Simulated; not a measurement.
# Layer-resolved density of states of 1T-ZrS₂ bilayer

The density of states of 1T-ZrS₂ bilayer, projected onto the atoms of each layer (PBEsol-D3(BJ), 18 × 18 k-points in the plane). Symbols along the top name the layers, the dashed line is the valence edge. The brightest or darkest 1 % of values share one colour.

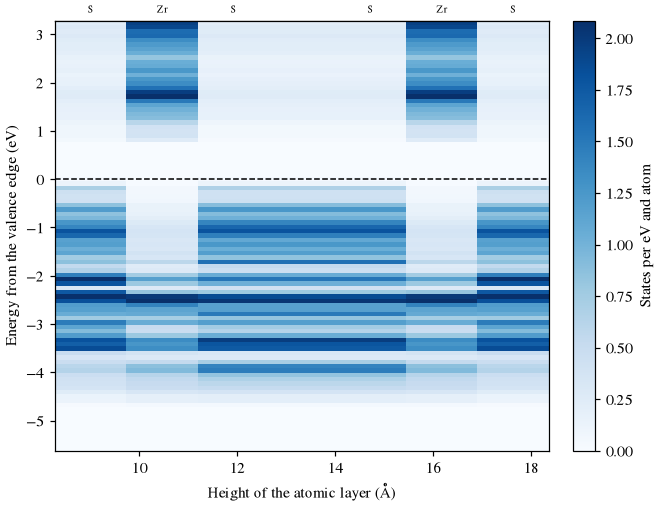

On this mesh of k-points the gap is 0.71 eV, and no layer has states in it. In the top 1 eV of the valence band the S layers at 11.9 and 14.7 Å have the most states per atom (0.77 per eV), in the lowest 1 eV of the conduction band the Zr layers at 10.5 and 16.2 Å (0.68). Only some of the empty bands were computed, so the map stops below the last of them and may lack states near its top.

Run time: 49 s on 4 threads of Arm Neoverse N1, shared host (SCF, bands and DOS, PBEsol-D3(BJ), ZrS2, 6 atoms, k-mesh 18×18×1, cutoff 420 eV).
